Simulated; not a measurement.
**AsS₃: single-point calculation**

The run: single-point calculation of AsS₃ (4 atoms in the cell). Method and program: DFT, PBE, plane waves, PAW.

The structure was made by swapping elements on the sites of another compound; it need not be a known phase.

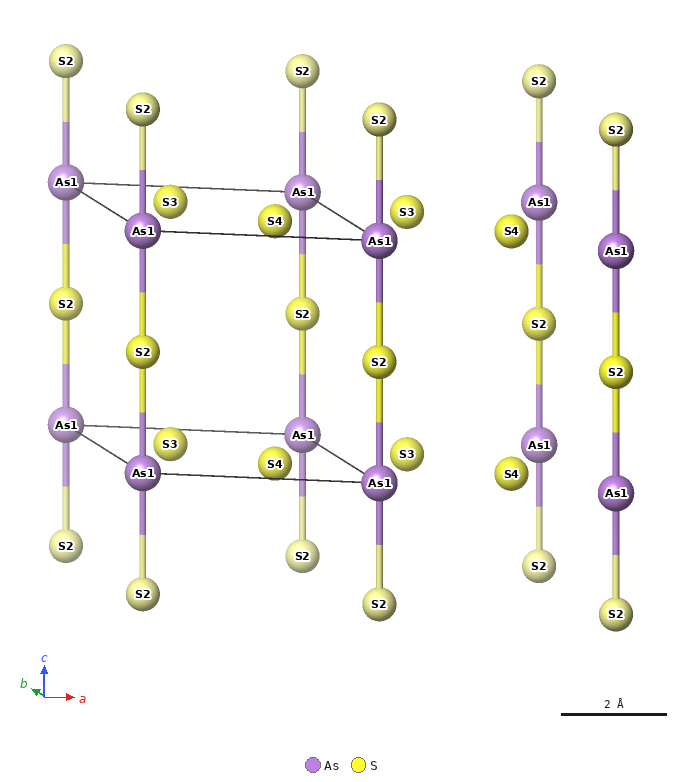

Figure 1. The structure as given in the input (ball-and-stick view of the cell of the calculation, repeated 2 × 1 × 1, seen slightly off an axis; neighbours outside the cell are drawn fainter; atoms are numbered from 1 in the order of the input).

The input
```yaml
crystal:
  lattice:
    - [4.6369321973, 0.0, 0.0]
    - [-2.3184660986, 4.0157010785, 0.0]
    - [0.0, 0.0, 4.7642655266]
  atoms:
    - { symbol: As, position: [0.0, 0.0, 0.0] }
    - { symbol: S, position: [0.0, 0.0, 0.5] }
    - { symbol: S, position: [0.3333333333, 0.6666666667, 0.0] }
    - { symbol: S, position: [0.6666666667, 0.3333333333, 0.0] }
basis:
  ecutwfc: "40 Ry/bohr"
kpoints:
  mp_grid: { grid: [12, 12, 10] }
hamiltonian:
  xc: pbe
scf:
  occupations: { method: gaussian, width: 0.1 }
  max_iter: 50
output:
  forces: true
  eigenvalues: true
  stress: true
```

Launched with:
```bash
dft run input.yaml --threads 1 --pin off --max-ram 2560MiB --backend cpu --events-out ev --progress --plain --runs-dir out
```

What the program printed
```
Error: YAML parse error: error: line 12 column 12: unknown unit factor `Ry/bohr`
  --> <input>:12:12
   |
10 |     - { symbol: S, position: [0.6666666667, 0.3333333333, 0.0] }
11 | basis:
12 |   ecutwfc: "40 Ry/bohr"
   |            ^ unknown unit factor `Ry/bohr`
13 | kpoints:
14 |   mp_grid: { grid: [12, 12, 10] }
   |
```

What the run reported

| quantity | value |
| --- | --- |
| outcome | refused by the program |
| space group (tolerance 0.01 Å) | P6/mmm (191) |
| hardware | 1 thread of Arm Neoverse V2, 24 GiB of memory available, shared host |

The input was spoiled on purpose: a cutoff in the wrong unit (`basis.ecutwfc`). The program refused the input: “YAML parse error: error: line 12 column 12: unknown unit factor `Ry/bohr` --> <input>:12:12 | 10 | - { symbol: S, position: [0.6666666667, 0.3333333333, 0.0] } 11 | basis: 12 | ecutwfc: "40 Ry/bohr" | ^ unknown unit factor `Ry/bohr` 13 | kpoints: 14 | mp_grid: { grid: [12, 12, 10] } |”

Time and hardware: the run behind this (4 atoms in its input) lasted 0.02 s of wall time on one thread of Arm Neoverse V2. The machine was shared, so the time is rough. The program was a development build.
